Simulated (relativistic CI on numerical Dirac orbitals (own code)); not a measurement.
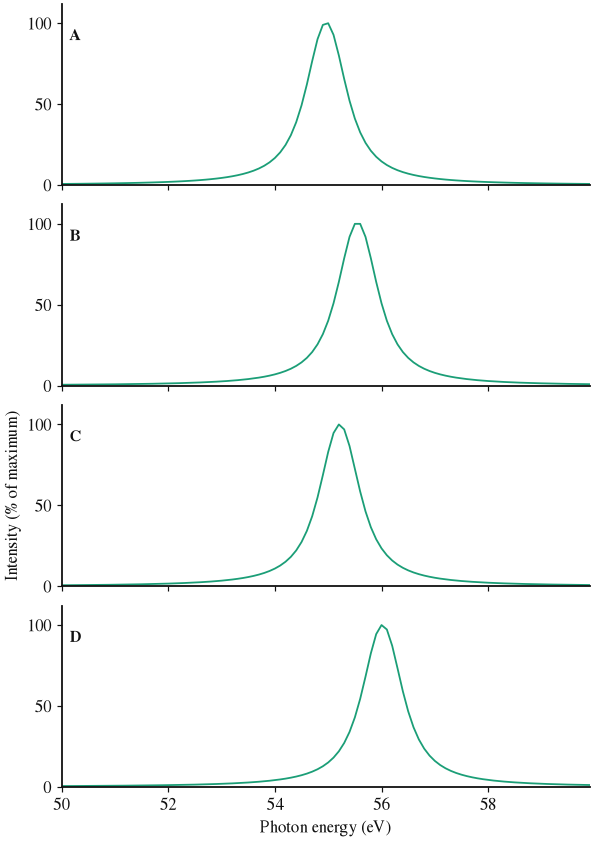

M₂,₃ X-ray absorption of V⁵⁺ (vanadium, Z = 23), [Ar], in 4 environments. Multiplet model: relativistic Dirac–Coulomb–Breit theory, one configuration a step, Slater integrals scaled by 0.8, 300 K, Voigt broadening (Lorentzian 0.8 eV, Gaussian 0.3 eV full widths), computed with a radial Dirac CI code.

(1) a field of Oh symmetry with 10Dq = 28,050 cm⁻¹
(2) a field of Oh symmetry with 10Dq = 57,600 cm⁻¹
(3) a field of Oh symmetry with 10Dq = 42,800 cm⁻¹
(4) no crystal field (free ion)

Question: Match the spectra to the environments.

Answer: A is (4), maxima at 55.0 eV (100); B is (3), maxima at 55.5 eV (100); C is (1), maxima at 55.2 eV (100); D is (2), maxima at 43.3 eV (8) and 56.0 eV (100) (heights in % of each maximum). The ground-state spin is S = 0.00 in all.

Caveat: free-ion energies, so absolute edge positions are off by a few eV from solids; core and valence shell share one n, so the strongest features autoionise and are far broader and can lie several eV off in experiment.
